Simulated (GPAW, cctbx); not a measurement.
## Bonding in CsHgBr3 as X-rays see it

Aim: compute the bonding part of the density of CsHgBr3, find which reflections carry it, and see how it biases an ordinary refinement.

The structure was built from the perovskite structure type, with a starting volume within about 10 % of a database entry's, and then relaxed; it need not be the stable form. All numbers below are calculated.

### 1. Relax the structure

The density hangs on the geometry, so cell and atoms are relaxed first, with the symmetry held. The cutoff is set higher than for the density because stress converges slowly with plane waves.

Settings: GPAW 26.7.0, PBE, 570 eV, 3×3×3 k-points, Fermi–Dirac width 0.05 eV, BFGS to 0.03 eV/Å.

```text
cell
1.0
     5.754674721    0.000000000    0.000000000
     0.000000000    5.754674721    0.000000000
     0.000000000    0.000000000    5.754674721
Cs Hg Br
1 1 3
Direct
0.000000000 0.000000000 0.000000000
0.500000000 0.500000000 0.500000000
0.000000000 0.500000000 0.500000000
0.500000000 0.000000000 0.500000000
0.500000000 0.500000000 0.000000000
```

```console
$ OMP_NUM_THREADS=1 mpirun -n 4 gpaw python run.py > gpaw.log
```

```text
BFGS:    0      -11.691494        0.162662
BFGS:    1      -11.692584        0.155972
BFGS:    2      -11.704443        0.005725
cell  5.6900 5.6900 5.6900  90.00 90.00 90.00
volume 184.222 A^3, largest force 0.000 eV/A, largest stress 0.02 GPa
```

After 2 steps the volume has changed by -3.3 % and the energy by -0.013 eV; the largest stress left is 0.02 GPa. It took 15 s on 4 cores of Intel(R) Xeon(R) Platinum 8488C (Sapphire Rapids) (shared host), peak memory 0.99 GiB.

Relaxed structure: Pm-3m (no. 221), a = 5.6900 Å, b = 5.6900 Å, c = 5.6900 Å, α = 90.00°, β = 90.00°, γ = 90.00°.

| atom | mult. | x | y | z |
| --- | --- | --- | --- | --- |
| Hg1 | 1 | 1/2 | 1/2 | 1/2 |
| Cs1 | 1 | 0 | 0 | 0 |
| Br1 | 3 | 0 | 1/2 | 1/2 |

### 2. Density and charge transfer

X-rays see the whole electron density, so the PAW density is rebuilt with its core regions. Subtracting spherical free atoms from the same code cancels the cores and leaves the deformation density Δρ, the part due to bonding.

Settings: PBE, 450 eV, 4×4×4 k-points, Fermi–Dirac width 0.05 eV; primitive cell of 5 atoms.

```console
$ OMP_NUM_THREADS=1 mpirun -n 4 gpaw python run.py > gpaw.log
```

```text
|iter:   1|       0s |  -12.519503 | -0.53 |       |
|iter:   2|       1s |  -12.327491 | -2.20 | -1.31 |
|iter:   3|       1s |  -11.670764 | -1.19 | -1.35 |
...
|iter:   8|       4s |  -11.688175c| -5.91 | -4.08c|
|iter:   9|       4s |  -11.688175c| -6.72 | -5.08c|
|iter:  10|       4s |  -11.688175c| -7.58c| -5.49c|
```

```text
grid (56, 56, 56)  electrons 240.000  moved by bonding 0.898 e
deformation density beyond 0.5 A of the nuclei: max 0.089, min -0.073 e/A^3
atom        x       y       z   Voronoi charge  moment
Hg1    0.5000  0.5000  0.5000      0.452       0.00
Cs2    0.0000  0.0000  0.0000      0.169       0.00
Br3    0.0000  0.5000  0.5000     -0.207       0.00
Br4    0.5000  0.0000  0.5000     -0.207       0.00
Br5    0.5000  0.5000  0.0000     -0.207       0.00
mean inner potential of superposed free atoms 12.394 V
total magnetic moment 0.000 muB
```

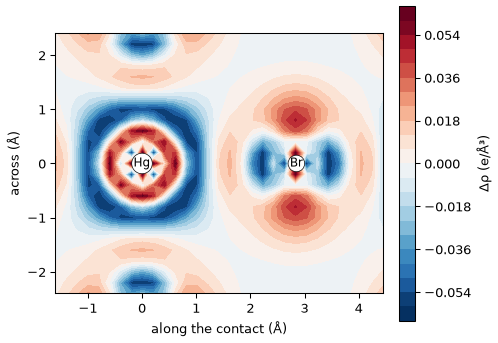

Deformation density in a plane through the shortest contact of the Hg atom at the origin; red gains electrons, blue loses them.

Br gains most (-0.21 e) and Hg loses most (+0.45 e); Br is the most electronegative element, but the order of the others doesn't follow electronegativity. Such charges fall far short of formal ones, since overlapping free atoms already put density on their neighbours. Along the shortest contact from the Hg atom at the map's origin, Hg–Br at 2.85 Å, Δρ is +0.01 e/Å³ at the midpoint; the highest value on the line, +0.08, lies at the edge of the range, 0.5 Å from Hg, and is an atomic rather than a bond feature: little piles up between the atoms. Point values carry grid noise of about 0.01 e/Å³. The run needed 10 iterations, 9.1 s.

### 3. From the density to structure factors

The Fourier components of Δρ, added to those of the free atoms, give the static X-ray structure factors; the Mott–Bethe relation turns them into the Fourier components V of the potential that fast electrons feel.

```text
static structure factors of the conventional cell: F in electrons, V (Mott-Bethe) in volts
   h  k  l      d  |F| table  |F| free   |F| DFT   change   |V| free  |V| DFT  change %
   0  1  0  5.6900    58.493    58.405    58.284   -0.122     1.285    1.383      7.6
   0  1  1  4.0234    91.948    91.950    91.575   -0.375     3.243    3.394      4.7
   1  1  1  3.2851    65.090    65.150    65.589    0.439     3.987    3.869     -3.0
   0  2  0  2.8450   202.173   202.233   202.336    0.103     7.606    7.585     -0.3
   0  2  1  2.5446    52.115    52.103    52.127    0.024     1.272    1.268     -0.3
   1  2  1  2.3229    82.606    82.597    82.719    0.123     2.337    2.320     -0.7
   0  2  2  2.0117   182.062   182.074   182.003   -0.071     5.833    5.840      0.1
   1  2  2  1.8967    48.192    48.099    48.154    0.055     1.065    1.060     -0.5
   0  3  0  1.8967    48.192    48.099    48.007   -0.092     1.065    1.073      0.8
   0  3  1  1.7993    76.319    76.290    76.334    0.044     1.910    1.906     -0.2
   1  3  1  1.7156    49.976    50.049    49.852   -0.197     2.193    2.208      0.7
   2  2  2  1.6426   168.700   168.593   168.530   -0.063     4.793    4.798      0.1
   0  3  2  1.5781    45.251    45.128    45.114   -0.014     0.922    0.922      0.1
   1  3  2  1.5207    71.630    71.580    71.639    0.058     1.635    1.632     -0.2
```

The largest X-ray change is +0.44 e on 111, 0.7 % of |F|. For electrons V goes as (Z − F)/g², so a change of F counts against Z − F, which is small at low angle and wherever the atoms' terms cancel: |V| of 010 moves by +7.6 % (1.28 to 1.38 V) against -0.2 % in |F|. The tabulated Hartree–Fock atoms differ from the free DFT atoms by up to 0.12 e, so the choice of reference atom matters too.

### 4. Convergence

Cutoff and k-mesh: one is changed at a time, to find what the result needs.

```csv
run,ΔF 111 (e),ΔF 011 (e),ΔF 131 (e),q(Br) (e),moved (e),time
450 eV 4×4×4,+0.439,-0.375,-0.197,-0.207,0.898,9.1 s
250 eV 4×4×4,+0.441,-0.375,-0.172,-0.202,0.861,6.3 s
350 eV 4×4×4,+0.440,-0.375,-0.190,-0.207,0.882,7.2 s
750 eV 4×4×4,+0.439,-0.375,-0.197,-0.207,0.899,15 s
450 eV 2×2×2,+0.417,-0.356,-0.171,-0.190,0.867,7.4 s
450 eV 2×2×2,+0.417,-0.356,-0.171,-0.190,0.867,7.6 s
```

Within 0.01 e of the base on all three: 350 eV 4×4×4 and 750 eV 4×4×4. The largest error, 0.026 e, comes with 450 eV 2×2×2. Times are from shared hosts.

### 5. Refining ordinary atoms against data with bonding

Routine crystallography fits spherical atoms. To see the bias, intensities are simulated from tabulated atoms plus the DFT change ΔF, so that bonding alone can misfit (12052 reflections of the full sphere, merged to the counts below, to 0.4 Å, 1.5 % proportional noise plus counting noise, assumed isotropic U as listed, Δρ smeared by the mean U) and refined with cctbx over different ranges.

```csv
range,data,R1,GooF,U Hg1 (true 0.0055),U Cs1 (true 0.0064),U Br1 (true 0.0076),largest shift (Å),"Δρ max, min (e/Å³)"
all data,358,0.0026,0.95,0.0055,0.0064,0.0076,0.0000,"0.29, -0.20"
"low resolution, d > 0.84",53,0.0020,0.95,0.0056,0.0064,0.0076,0.0000,"0.12, -0.08"
"high order, d < 0.75",287,0.0027,0.90,0.0055,0.0064,0.0076,0.0000,"0.22, -0.18"
"occupancies free, d > 0.7",85,0.0022,1.01,0.0055,0.0063,0.0077,0.0000,"0.14, -0.17"
```

With all data GooF is 0.95, so at this noise the bonding hardly shows; the top residual peak lies 1.58 Å from Cs and 3.11 Å from Br. No U is off by more than 3 s.u. at low resolution. Symmetry fixes every coordinate, so the shifts are zero by construction. With Hg1 held at 1 and the scale free, the other occupancies refine to Cs1 0.998(0.001) and Br1 1.001(0.001), within three s.u. of full.

### 6. Answer

Bonding moves 0.90 e in the primitive cell of CsHgBr3 and changes the structure factors of the conventional cell in the table above by at most 0.44 e (111, 0.7 %). The shortest bond, Hg–Br, has Δρ = +0.01 e/Å³ at its midpoint. Within 0.01 e of the base on all three: 350 eV 4×4×4 and 750 eV 4×4×4. The largest error, 0.026 e, comes with 450 eV 2×2×2. With all data GooF is 0.95, so at this noise the bonding hardly shows. Limits: static density, frozen cores, no spin–orbit coupling.

[Outputs are excerpts: Python notices, other lines and further rows are left out; steps that failed or that the build refused (PBEsol, TPSS) are not shown.]

[Logs are printed without paths, hosts, clocks, repeated set-up lines and the standing remarks that a program may print on its own settings, such as how far it seeks lower states.]
